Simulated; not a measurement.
**C₂H₄F₂: single-point calculation**

C₂H₄F₂, SMILES CC(F)F, computed with PBE0/x2c-SVPall, UKS, sfX2C.

A bond length was changed on purpose from its optimised value.

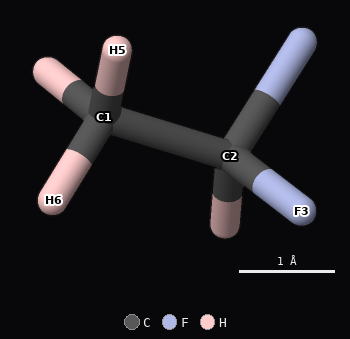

*The input geometry (stick view, seen at a tilt; atoms are numbered from 1 in the order of the input).*

Bond lengths as drawn: C–C 1.50 Å, C–F 1.36 to 1.50 Å and C–H 1.09 to 1.10 Å.

## The input
```yaml
crystal:
  periodic: [false, false, false]
  atoms:
    - symbol: C
      position_ang: [-0.018712, 0.822974, 0.149625]
    - symbol: C
      position_ang: [-0.074012, -0.672826, 0.118125]
    - symbol: F
      position_ang: [0.903488, -1.198026, 0.905425]
    - symbol: F
      position_ang: [0.168200, -1.172100, -1.271900]
    - symbol: H
      position_ang: [0.959388, 1.157274, -0.199075]
    - symbol: H
      position_ang: [-0.179212, 1.178174, 1.168125]
    - symbol: H
      position_ang: [-0.793012, 1.235974, -0.497675]
    - symbol: H
      position_ang: [-1.028112, -1.091026, 0.455825]
basis:
  gaussian: {orbitals: x2c-SVPall.json}
magnetization: {spin_polarized: true}
hamiltonian: {xc: pbe0}
```

Run as:
```bash
dft run molecule.yaml --threads 1 --pin off --max-ram 2610MiB --events-out events.jsonl --progress --plain --runs-dir runs
```

## The program's output
```
Functional definition: PBE0
  name "PBE0"
  parameter a = 0.25
  parameter kappa = 0.804
  parameter beta = 0.06672455060314922
  exchange = (1 - a)*pbe_x(kappa = kappa, mu = beta*pi^2/3) + a*exact_x
  correlation = pbe_c(beta = beta)
754 factors; integrals over basis functions are off by at most 1.4e-3 eV
mean field evaluation 1: about -7561.4603 eV, gradient 2.8e1 eV
mean field evaluation 2: about -7561.1796 eV, gradient 3.0e1 eV
mean field evaluation 4: about -7564.6935 eV, gradient 1.2e0 eV
mean field evaluation 8: about -7564.9007 eV, gradient 1.9e-1 eV
mean field evaluation 16: about -7564.9008 eV, gradient 7.3e-5 eV
mean field -7564.90084990 eV, -278.0049785599 hartree, gradient 7.3e-5 eV, S^2 0.000000; 0 other end points of the search recorded, 0 dependent functions left out
reference -7564.90086776 eV, -278.0049792163 hartree; 17, 17 occupied and 59, 59 virtual orbitals, 754 factors
Total energy: -7564.90086776 eV, -278.0049792163 hartree
Relativity: scalar
```

## Summary

- outcome: converged
- total energy: −278.004979 hartree
- basis functions: 76
- SCF solution under orbital rotations: stable
- hardware: 1 thread of Arm Neoverse V1, 24 GiB of memory available, shared host
- wall time: 3.6 s
- peak memory: 0.16 GiB
